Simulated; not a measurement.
**Simulated STM of V(110)-(2x2)-As, longbridge site**

Aim: Tersoff-Hamann images and vacuum spectra of V(110)-(2x2)-As, longbridge site.

Calculated with an electronic-structure code; plane-wave DFT, r2SCAN, built-in PAW, in the first sound run; inputs show where later runs differ.

**1. Starting point**

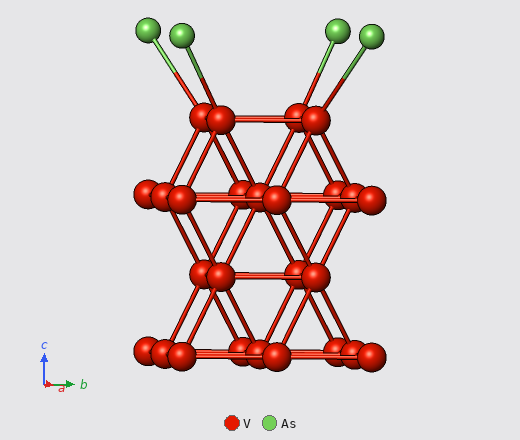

Start, viewed from the side, with the c axis up; vanadium red, arsenic green. Some periodic images of atoms are drawn too.

The cell holds 17 atoms: 16 V and 1 As. Its edges and angles: a = 5.231 Å, b = 5.231 Å, c = 25.733 Å, α = 90.0°, β = 90.0°, γ = 70.5°. Vacuum lies along c.

**2. Relaxing the slab**

The structure is relaxed first, because levels and dipoles at a surface follow the positions of the outer atoms.

input.yaml reads:

```yaml
crystal:
  lattice:
    - [5.2307934389, 0.0, 0.0]
    - [1.743597813, 4.9316393488, 0.0]
    - [0.0, 0.0, 25.7332385286]
  atoms:
    - { symbol: V, position: [0.0, 0.0, 0.3303120977] }
    - { symbol: V, position: [0.0, 0.5, 0.3303120977] }
    - { symbol: V, position: [0.5, 0.0, 0.3303120977] }
    - { symbol: V, position: [0.5, 0.5, 0.3303120977] }
    - { symbol: V, position: [0.25, 0.25, 0.4132966967] }
    - { symbol: V, position: [0.25, 0.75, 0.4132966967] }
    - { symbol: V, position: [0.75, 0.25, 0.4132966967] }
    - { symbol: V, position: [0.75, 0.75, 0.4132966967] }
    - { symbol: V, position: [0.0, 0.0, 0.4962812957] }
    - { symbol: V, position: [0.0, 0.5, 0.4962812957] }
    - { symbol: V, position: [0.5, 0.0, 0.4962812957] }
    - { symbol: V, position: [0.5, 0.5, 0.4962812957] }
    - { symbol: V, position: [0.25, 0.25, 0.5792658946] }
    - { symbol: V, position: [0.25, 0.75, 0.5792658946] }
    - { symbol: V, position: [0.75, 0.25, 0.5792658946] }
    - { symbol: V, position: [0.75, 0.75, 0.5792658946] }
    - { symbol: As, position: [0.0, 0.0, 0.6696879023] }
kpoints:
  mp_grid: { grid: [6, 6, 1] }
hamiltonian:
  xc: r2scan
scf:
  occupations: { method: fermi_dirac, width: 0.1 }
  convergence: { dr2_threshold: 1.0e-08 }
efield:
  axis: 3
  dipole_correction: true
  ramp_position: 0.97
  ramp_width: 0.06
relax:
  f_tol: 0.015
  max_steps: 90
  constraints: [{ sites: [0, 1, 2, 3, 4, 5, 6, 7] }]
output:
  write_potential: true
  write_density: true
  volumetric_format: npy
```

Command:

```console
$ dft run input.yaml --threads 4 --pin off --max-ram 12288MiB --backend cpu --events-out ev --progress --plain --runs-dir out
```

Numbers of over 12 decimals in the logs are rounded to 6 here.

Output:

```text
Engine: dft, x86_64-unknown-linux-gnu
Pseudopotentials: kind: paw
Pseudopotential: V, paw, valence charge 13, recommended cutoff 500 eV (meta_gga), V.paw
Pseudopotential: As, paw, valence charge 15, recommended cutoff 500 eV (meta_gga), As.paw
Functional definition: r2SCAN
  parameter k0 = 0.174
  parameter k1 = 0.065
  parameter a1 = 4.9479
  exchange = r2scan_x(k0 = k0, k1 = k1, a1 = a1)
  correlation = r2scan_c
Crystal: 17 atoms, lattice volume = 663.825 Å³
Basis set: ecut = 500 eV, 16809 PW (Γ), exchange–correlation on 160×160×768 points (64 copies of the dense FFT grid, shifted against one another)
Bands: 134, of which v1, the nominal top of the filled ones, is band 112 counted from 1 (111 counted from 0)
Symmetry: 4 space group operations
Space group: Cmm2 (ITA 35), of the structure as read, at distance tolerance 8.7e-5 Å
k-points: 13 of 36
Non-local potential: V, projectors of the file, l = 0: 3, l = 1: 2, l = 2: 3, l = 3: 1
Non-local potential: As, projectors of the file, l = 0: 2, l = 1: 2, l = 2: 3, l = 3: 1
PAW form: soft (Blöchl's): semilocal exchange-correlation on the pseudo side does not see the compensation charge
PAW frozen core: V, regenerated for the run's functional (the file was generated under x = pbe(κ = 0.804, μ = 0.219515), c = pbe(β = 0.066725))
PAW frozen core: As, regenerated for the run's functional (the file was generated under x = pbe(κ = 0.804, μ = 0.219515), c = pbe(β = 0.066725))
PAW one-centre angular grid: V, 590 points (default); XC on 160 Gauss nodes
PAW one-centre angular grid: As, 590 points (default); XC on 160 Gauss nodes
Initial density: superposition of atomic densities (neutral atoms: chi_scale 0, normalization atom), corrected by the library's trained network
Initial wavefunctions: pseudopotential atomic-orbital guess
Functional: x = r2scan, c = r2scan; τ floored in thin density (d = 2e-4 eV/Å³)
SCF iter   1: F=—  HF=-51530.019635 eV  |F-HF|=—  |Δ(HF+E_count)|=         —  Δρ=1.50e-2  dr2=5.58e0  dr2_τ=2.78e-1  ethr=1.77e-3  p=0.015 e·Å  D=4.07e-3 V/Å  ΔV_dip=-0.10 eV  dr2_dipole=1.65e0  V_vac-E_F(+/−)=4.70/4.81 eV  ⟨swp⟩=8.8  Hψ=7695  notcnv=0
efield: sawtooth ramp at fractional position 0.9700 (set: `efield.ramp_position`, or a place that a band, a saddle search or an elastic batch's reference lends), width 0.0600; the density the first Hamiltonian is built on has a dipole p = 0.015 e·Å; the dipole correction subtracts the counter field D = 4.07e-3 V/Å, which shifts the + side's vacuum level by -0.10 eV against the − side's; the planar-averaged density in the ramp window peaks in size at 4.0e-5 e/Å³
preconditioner: auto → LDOS  [metal: Δε(μ)=0.017 eV  Ē_g=3.114 eV  σ=0.100 eV  W_gap=0.04  n_scr=122 (ndim 8)  ℏωp=13.3 eV  f_vac=0.561  D(μ)=27.28/eV (n_scr^D=230)  β→1.0]
SCF iter   2: F=—  HF=-51530.357208 eV  |F-HF|=—  |Δ(HF+E_count)|=   3.38e-1  Δρ=1.40e-2  dr2=1.56e0  dr2_τ=7.42e-2  ethr=1.77e-3  p=-0.126 e·Å  D=-3.44e-2 V/Å  ΔV_dip=0.89 eV  dr2_dipole=1.97e-1  V_vac-E_F(+/−)=5.70/4.81 eV  ⟨swp⟩=4.3  Hψ=4214  notcnv=0
SCF iter   3: F=—  HF=-51530.112787 eV  |F-HF|=—  |Δ(HF+E_count)|=   2.44e-1  Δρ=1.20e-3  dr2=1.52e-2  dr2_τ=1.87e-3  ethr=7.02e-4  p=-0.087 e·Å  D=-2.37e-2 V/Å  ΔV_dip=0.61 eV  dr2_dipole=1.37e-3  V_vac-E_F(+/−)=5.42/4.81 eV  ⟨swp⟩=3.2  Hψ=3037  notcnv=0
SCF iter   4: F=—  HF=-51530.119155 eV  |F-HF|=—  |Δ(HF+E_count)|=   6.37e-3  Δρ=4.86e-4  dr2=2.17e-3  dr2_τ=4.78e-5  ethr=6.81e-6  p=-0.085 e·Å  D=-2.32e-2 V/Å  ΔV_dip=0.60 eV  dr2_dipole=4.89e-5  V_vac-E_F(+/−)=5.44/4.84 eV  ⟨swp⟩=2.8  Hψ=2784  notcnv=0
SCF iter   5: F=—  HF=-51530.120410 eV  |F-HF|=—  |Δ(HF+E_count)|=   1.26e-3  Δρ=1.99e-4  dr2=4.21e-4  dr2_τ=1.49e-5  ethr=9.73e-7  p=-0.083 e·Å  D=-2.27e-2 V/Å  ΔV_dip=0.58 eV  dr2_dipole=1.40e-4  V_vac-E_F(+/−)=5.45/4.87 eV  ⟨swp⟩=2.4  Hψ=2340  notcnv=0
SCF iter   6: F=—  HF=-51530.120455 eV  |F-HF|=—  |Δ(HF+E_count)|=   4.45e-5  Δρ=8.31e-5  dr2=8.14e-5  dr2_τ=2.04e-6  ethr=1.89e-7  p=-0.081 e·Å  D=-2.21e-2 V/Å  ΔV_dip=0.57 eV  dr2_dipole=1.14e-5  V_vac-E_F(+/−)=5.45/4.88 eV  ⟨swp⟩=3.5  Hψ=3623  notcnv=0
SCF iter   7: F=—  HF=-51530.120481 eV  |F-HF|=—  |Δ(HF+E_count)|=   2.64e-5  Δρ=3.22e-5  dr2=1.09e-5  dr2_τ=3.74e-7  ethr=3.65e-8  p=-0.080 e·Å  D=-2.18e-2 V/Å  ΔV_dip=0.56 eV  dr2_dipole=3.65e-9  V_vac-E_F(+/−)=5.45/4.89 eV  ⟨swp⟩=2.2  Hψ=2383  notcnv=0
SCF iter   8: F=—  HF=-51530.120894 eV  |F-HF|=—  |Δ(HF+E_count)|=   4.12e-4  Δρ=1.40e-5  dr2=5.87e-6  dr2_τ=5.06e-8  ethr=4.87e-9  p=-0.079 e·Å  D=-2.17e-2 V/Å  ΔV_dip=0.56 eV  dr2_dipole=1.02e-6  V_vac-E_F(+/−)=5.45/4.89 eV  ⟨swp⟩=2.7  Hψ=3115  notcnv=0
SCF iter   9: F=—  HF=-51530.120894 eV  |F-HF|=—  |Δ(HF+E_count)|=   5.18e-7  Δρ=4.78e-6  dr2=3.19e-7  dr2_τ=4.31e-9  ethr=2.63e-9  p=-0.079 e·Å  D=-2.16e-2 V/Å  ΔV_dip=0.56 eV  dr2_dipole=1.11e-8  V_vac-E_F(+/−)=5.45/4.89 eV  ⟨swp⟩=1.9  Hψ=1899  notcnv=0
SCF iter  10: F=—  HF=-51530.120894 eV  |F-HF|=—  |Δ(HF+E_count)|=   2.11e-7  Δρ=2.43e-6  dr2=9.92e-8  dr2_τ=1.48e-9  ethr=1.43e-10  p=-0.079 e·Å  D=-2.16e-2 V/Å  ΔV_dip=0.56 eV  dr2_dipole=6.89e-9  V_vac-E_F(+/−)=5.45/4.89 eV  ⟨swp⟩=2.5  Hψ=2507  notcnv=0
SCF iter  11: F=—  HF=-51530.120894 eV  |F-HF|=—  |Δ(HF+E_count)|=   1.19e-8  Δρ=1.10e-6  dr2=1.01e-8  dr2_τ=4.02e-10  ethr=4.45e-11  p=-0.079 e·Å  D=-2.16e-2 V/Å  ΔV_dip=0.56 eV  dr2_dipole=2.26e-12  V_vac-E_F(+/−)=5.45/4.89 eV  ⟨swp⟩=2.2  Hψ=2454  notcnv=0
SCF iter  12: F=-51530.120894 eV  HF=-51530.120894 eV  |F-HF|=1.62e-9  |Δ(HF+E_count)|=   3.38e-9  Δρ=3.71e-7  dr2=9.00e-10  dr2_τ=4.64e-11  ethr=4.48e-12  p=-0.079 e·Å  D=-2.16e-2 V/Å  ΔV_dip=0.56 eV  dr2_dipole=9.78e-13  V_vac-E_F(+/−)=5.45/4.89 eV  ⟨swp⟩=10.1  Hψ=10355  notcnv=0
SCF 1 converged in 12 iterations: F = -51530.120894 eV  dr2 = 9.00e-10
  greatest PAW one-centre occupation: 1.000 electrons in one spin orbital (limit 2), on the V atom at site 15 (counted from 0), in its partial waves of l = 1
relax step   1: F+E_penalty+E_count = -51530.12089436 eV  Δ(F+E_penalty+E_count) = +0.000e0 eV  max|allowed force component| = 3.438e0 eV/Å  Δτ_max = 0.0000 Å  (12 SCF iters, accepted)
Initial density: handed on by an earlier stage of this run
Initial wavefunctions: those handed on with the density
iter 1 solved again at ethr=6.32e-4 eV; its pass at ethr=3.10e-3 eV (dr2=1.41e0 eV) is discarded
SCF iter   1: F=—  HF=-51530.559015 eV  |F-HF|=—  |Δ(HF+E_count)|=         —  Δρ=5.87e-3  dr2=1.70e0  dr2_τ=1.92e-1  ethr=6.32e-4  p=-0.079 e·Å  D=-2.16e-2 V/Å  ΔV_dip=0.56 eV  dr2_dipole=4.35e-1  V_vac-E_F(+/−)=5.46/4.90 eV  ⟨swp⟩=1.8  Hψ=5190  notcnv=0
[...]
SCF iter   5: F=—  HF=-51531.516418 eV  |F-HF|=—  |Δ(HF+E_count)|=   4.40e-4  Δρ=4.18e-6  dr2=2.41e-7  dr2_τ=6.06e-9  ethr=2.49e-9  p=-0.054 e·Å  D=-1.48e-2 V/Å  ΔV_dip=0.38 eV  dr2_dipole=3.11e-8  V_vac-E_F(+/−)=5.30/4.92 eV  ⟨swp⟩=2.0  Hψ=2280  notcnv=0
SCF iter   6: F=—  HF=-51531.516418 eV  |F-HF|=—  |Δ(HF+E_count)|=   6.16e-8  Δρ=2.10e-6  dr2=3.94e-8  dr2_τ=1.12e-9  ethr=1.08e-10  p=-0.054 e·Å  D=-1.48e-2 V/Å  ΔV_dip=0.38 eV  dr2_dipole=5.25e-10  V_vac-E_F(+/−)=5.30/4.92 eV  ⟨swp⟩=2.3  Hψ=2724  notcnv=0
SCF iter   7: F=-51531.516418 eV  HF=-51531.516418 eV  |F-HF|=8.06e-9  |Δ(HF+E_count)|=   1.15e-8  Δρ=7.42e-7  dr2=9.69e-9  dr2_τ=2.11e-10  ethr=4.48e-12  p=-0.054 e·Å  D=-1.48e-2 V/Å  ΔV_dip=0.38 eV  dr2_dipole=2.18e-9  V_vac-E_F(+/−)=5.30/4.92 eV  ⟨swp⟩=9.9  Hψ=11206  notcnv=0
SCF 7 converged in 7 iterations: F = -51531.516418 eV  dr2 = 9.69e-9
relax step   7: F+E_penalty+E_count = -51531.51641839 eV  Δ(F+E_penalty+E_count) = -7.485e-5 eV  max|allowed force component| = 4.267e-3 eV/Å  Δτ_max = 0.0031 Å  (7 SCF iters, accepted)
NSCF: frozen V_eff on 13 k-points
the band table was solved once a step of the walk had ended and its energy, with any forces and stress, was formed, with the checks that follow a solve (7936 applications of the Hamiltonian). They found nothing against the state; the energy, forces and stress were not computed again (output.eigenvalues in the input reference)
iter 1 solved again at ethr=4.50e-12 eV; its pass at ethr=3.10e-3 eV (dr2=1.00e-8 eV) is discarded
SCF iter   1: F=—  HF=-51531.516418 eV  |F-HF|=—  |Δ(HF+E_count)|=         —  Δρ=7.42e-7  dr2=9.69e-9  dr2_τ=2.11e-10  ethr=4.50e-12  p=-0.054 e·Å  D=-1.48e-2 V/Å  ΔV_dip=0.38 eV  dr2_dipole=2.18e-9  V_vac-E_F(+/−)=5.30/4.92 eV  ⟨swp⟩=2.6  Hψ=9199  notcnv=0
efield: sawtooth ramp at fractional position 0.9700 (kept from the solve that this one continues, or follows in the run), width 0.0600; the density the first Hamiltonian is built on has a dipole p = -0.054 e·Å; the dipole correction subtracts the counter field D = -1.48e-2 V/Å, which shifts the + side's vacuum level by +0.38 eV against the − side's; the planar-averaged density in the ramp window peaks in size at 1.5e-6 e/Å³
preconditioner: auto → LDOS  [metal: Δε(μ)=0.005 eV  Ē_g=3.149 eV  σ=0.100 eV  W_gap=0.01  n_scr=122 (ndim 8)  ℏωp=13.3 eV  f_vac=0.581  D(μ)=26.36/eV (n_scr^D=224)  β→1.0]
SCF iter   2: F=-51531.516418 eV  HF=-51531.516418 eV  |F-HF|=1.49e-9  |Δ(HF+E_count)|=   1.77e-9  Δρ=6.52e-7  dr2=3.27e-9  dr2_τ=1.66e-10  ethr=4.35e-12  p=-0.054 e·Å  D=-1.48e-2 V/Å  ΔV_dip=0.38 eV  dr2_dipole=6.89e-11  V_vac-E_F(+/−)=5.30/4.92 eV  ⟨swp⟩=8.9  Hψ=10348  notcnv=0
SCF 8 converged in 2 iterations: F = -51531.516418 eV  dr2 = 3.27e-9
NSCF: frozen V_eff on 13 k-points
the band table was solved once a step of the walk had ended and its energy, with any forces and stress, was formed, with the checks that follow a solve (7409 applications of the Hamiltonian). They found nothing against the state; the energy, forces and stress were not computed again (output.eigenvalues in the input reference)
WARN: The output density's exchange-correlation potential varies sharply where the density is thin. Do not read a vacuum level from v_tot or v_xc, or from such a field of the output density. On a cell that repeats whose density bears no net charge and no dipole along the vacuum's axis use v_es (v_loc + v_h of the components); under efield.dipole_correction with no amplitude use v_es + v_field, which holds any externa [...]
SCF converged after 2 iterations
Free energy (F): -51531.516418 eV
Harris-Foulkes:  -51531.516418 eV  (|F-HF|=1.49e-9)
Internal energy: -51530.650286 eV  (E = F + TS)
E sigma→0 (E₀):  -51531.083352 eV
Entropy (-TS):   -0.866132 eV (-50.949 meV/atom)
Fermi energy:    2.513791 eV
Dipole field:    D = -0.014813 V/Å  (p = -0.054344 e·Å, saw-weighted, corrected)
Work function:   Φ+ = 5.2963 eV   Φ− = 4.9151 eV
Levels:          The Fermi level and band energies are counted from a zero that moves with the ramp; work functions are not
--- Per-component energies (eV) ---
  E_band       = -5820.073881
  E_kinetic    = 5469.249324
  E_local      = -338342.490759  (includes V_loc(G=0)·N_el)
  E_nonlocal   = -1392.966414
  E_hartree    = 167161.606316
  E_xc         = -2089.826999
  E_vxc        = -3020.644724  (∫ρ·V_xc dr)
  E_paw        = -19789.311028  (= ΣΔE_a)
  E_vpaw       = -3056.138417  (= ΣTr[D̂ρ^β])
  E_aug_tail   = 0.002853  (compensation charges beyond the density's cutoff)
  E_vtau       = 202.711036  (kinetic-family band-sum trace: ∫τ·v_τ [+ j·A + Jᵃ·Aᵃ] dr)
  E_efield     = 0.000403  (sawtooth field / dipole correction)
  E_vefield    = -3.008791  (∫n·V_field dr)
  E_ewald      = 137458.795921
  E_core_change = -5.709902  (= ΣΔE_core)
  E_smearing   = -0.866132  (= −TS)
  E_closure    = -0.000000  (closes the sum)
  Σ components = -51531.516418   (vs F -51531.516418, Δ=0.00e0)
--- Forces (eV/Å), atoms counted from 1 ---
  atom   1  V      0.00000000     0.00000000     0.62820660
  atom   2  V      0.00000000     0.00000000     0.64681928
  atom   3  V      0.00000000     0.00000000     0.64681928
  atom   4  V      0.00000000     0.00000000     0.61945871
  atom   5  V     -0.04998210    -0.03534268    -0.63136235
  atom   6  V      0.01378215    -0.01949091    -0.64091988
  atom   7  V     -0.01378215     0.01949091    -0.64091988
  atom   8  V      0.04998210     0.03534268    -0.63136235
  atom   9  V     -0.00000000     0.00000000    -0.00422760
  atom  10  V      0.00000000     0.00000000     0.00399512
  atom  11  V      0.00000000     0.00000000     0.00399512
  atom  12  V      0.00000000    -0.00000000     0.00284495
  atom  13  V      0.00257789     0.00182284    -0.00243699
  atom  14  V      0.00173443    -0.00245286    -0.00043666
  atom  15  V     -0.00173443     0.00245286    -0.00043666
  atom  16  V     -0.00257789    -0.00182284    -0.00243699
  atom  17  As    -0.00000000     0.00000000     0.00240498
  max |Σ_I F_I| component: 4.70e-6 eV/Å
--- Band table (eV; the first three rows and the last of 13) ---
  k-point 0: bands = [... 108 lower, 2.7283, 2.8265, 2.8520, 2.8749, 2.9809, 3.0052, 3.1505, 3.5416, ... 18 higher]
  k-point 1: bands = [... 108 lower, 2.5203, 2.5631, 2.6770, 2.8087, 2.8487, 3.0178, 3.1233, 3.2092, ... 18 higher]
  k-point 2: bands = [... 108 lower, 2.2798, 2.2951, 2.3655, 2.4074, 2.4714, 2.5134, 2.5913, 2.6725, ... 18 higher]
  k-point 12: bands = [... 108 lower, 2.4390, 2.5933, 2.6698, 2.7539, 2.8094, 2.8114, 2.8412, 2.8998, ... 18 higher]
--- Relaxed structure (7 steps of the walk, 7 accepted, 0 SCFs on fresh bases) ---
  F+E_penalty+E_count = -51531.51641839 eV   max|allowed force component| = 4.267e-3 eV/Å
  atoms:
    - { symbol: V, position: [0.0, 0.0, 0.3303120977] }
    - { symbol: V, position: [-2.7755575615628914e-17, 0.500000, 0.3303120977] }
    - { symbol: V, position: [0.500000, 0, 0.3303120977] }
    - { symbol: V, position: [0.500000, 0.5, 0.3303120977] }
    - { symbol: V, position: [0.250000, 0.25, 0.413297] }
    - { symbol: V, position: [0.25, 0.750000, 0.413297] }
    - { symbol: V, position: [0.75, 0.25, 0.413297] }
    - { symbol: V, position: [0.750000, 0.750000, 0.413297] }
    - { symbol: V, position: [0, 0, 0.492954] }
    - { symbol: V, position: [-2.7755575615628914e-17, 0.500000, 0.493776] }
    - { symbol: V, position: [0.500000, 0, 0.493776] }
    - { symbol: V, position: [0.500000, 0.5, 0.491902] }
    - { symbol: V, position: [0.240651, 0.240651, 0.573428] }
    - { symbol: V, position: [0.263044, 0.736956, 0.568930] }
    - { symbol: V, position: [0.736956, 0.263044, 0.568930] }
    - { symbol: V, position: [0.759349, 0.759349, 0.573428] }
    - { symbol: As, position: [0, 0, 0.639642] }
```

Run time: 5.4 min. Hardware: 4 threads of Intel Xeon Platinum 8488C (Sapphire Rapids), shared host; peak memory 4 GiB.

This run has no spin polarisation, although V can carry a moment.

Relaxation path:

```
step  energy less that of the first step (eV)  largest force component (eV/Å)
   1                                   0.0000                          3.4378
   2                                  -0.6308                          2.5949
   3                                  -1.0525                          1.2130
   4                                  -1.2993                          0.3830
   5                                  -1.3935                          0.0514
   6                                  -1.3955                          0.0307
   7                                  -1.3955                          0.0043
```

Forces are held to the 4 operations that the run works with; a distortion that breaks them can't arise in this run.

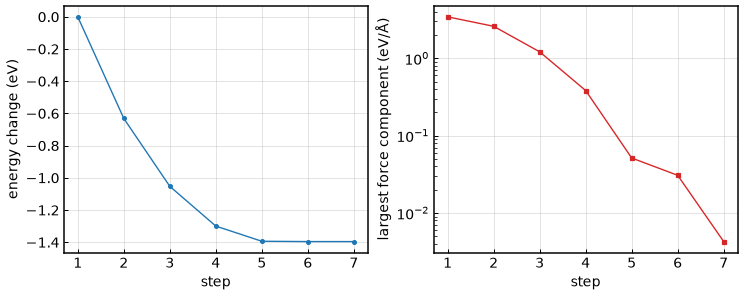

Energy and largest force along the relaxation.

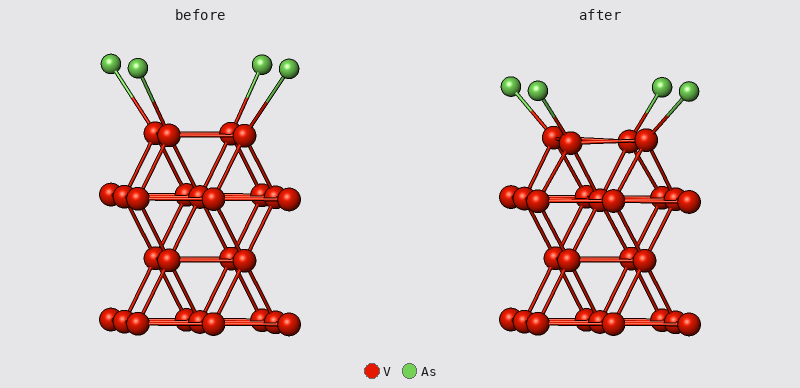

Before and after, at one scale.

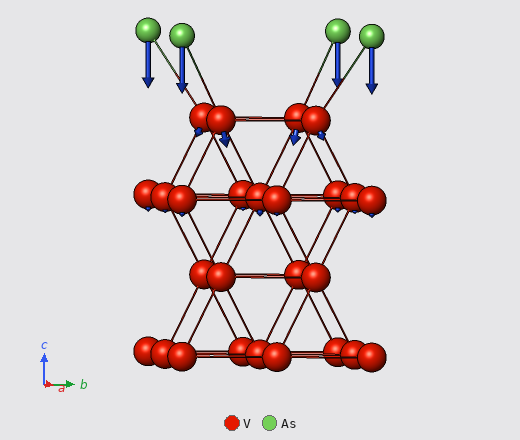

Displacements in the relaxation, exaggerated; the longest in the cell stands for 0.77 Å. Some periodic images of atoms are drawn too.

The atoms that moved most (Å):

| atom | dx | dy | dz | length |
| --- | --- | --- | --- | --- |
| As17 | 0.000 | 0.000 | -0.773 | 0.773 |
| V14 | 0.045 | -0.064 | -0.266 | 0.277 |
| V15 | -0.045 | 0.064 | -0.266 | 0.277 |
| V16 | 0.065 | 0.046 | -0.150 | 0.170 |
| V13 | -0.065 | -0.046 | -0.150 | 0.170 |
| V12 | 0.000 | 0.000 | -0.113 | 0.113 |
| V9 | 0.000 | 0.000 | -0.086 | 0.086 |
| V10 | 0.000 | 0.000 | -0.064 | 0.064 |

This step gave:

* energy at zero smearing: -51531.0834 eV
* work function, upper face: 5.296 eV
* work function, lower face: 4.915 eV
* dipole along the normal: -0.05434 e·Å
* step between the vacuum levels: 0.3812 eV

The relaxation took 7 steps and lowered the energy by 1.4 eV; the largest force on the free atoms ends at 0.0043 eV/Å.

The work function of the upper face is 5.30 eV.

(Continued in part 2 of 3.)

[Logs are printed without paths, hosts, clocks, repeated set-up lines and the standing remarks that a program may print on its own settings, such as how far it seeks lower states.]

[Hosts, paths, dates, database ids (printed as entryN), source tags and the programs' standing remarks are cut or masked in the printed files.]
